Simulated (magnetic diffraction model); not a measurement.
# MnAl₂H₈: nuclear and magnetic neutron lines

A calculated neutron powder pattern of MnAl₂H₈ in the tetragonal space group P4̄n2, with a = 6.067 Å and c = 6.395 Å, at a wavelength of 2.52 Å. The crystal is hypothetical, and its magnetic structure is assumed: collinear order with propagation vector (0, ½, 0), moments of 1.84 μ_B on Mn along [1 1 0]; form factor of Mn²⁺. Intensities are relative to the strongest nuclear line (100).

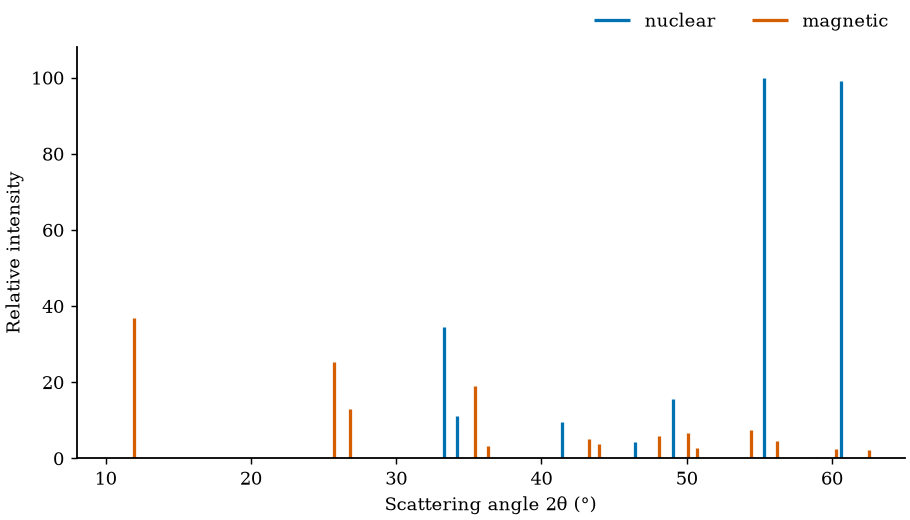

Order with this vector puts magnetic lines where the nuclei give none: the strongest in the plot, 0 ½ 0, is at 11.9°, followed by 0 ½ 1 at 25.7°. Past 42° no magnetic part reaches 21 % of the strongest one here. Two things weaken it with growing angle: the geometric (Lorentz) factor of a powder pattern, and the form factor of the magnetic electrons.
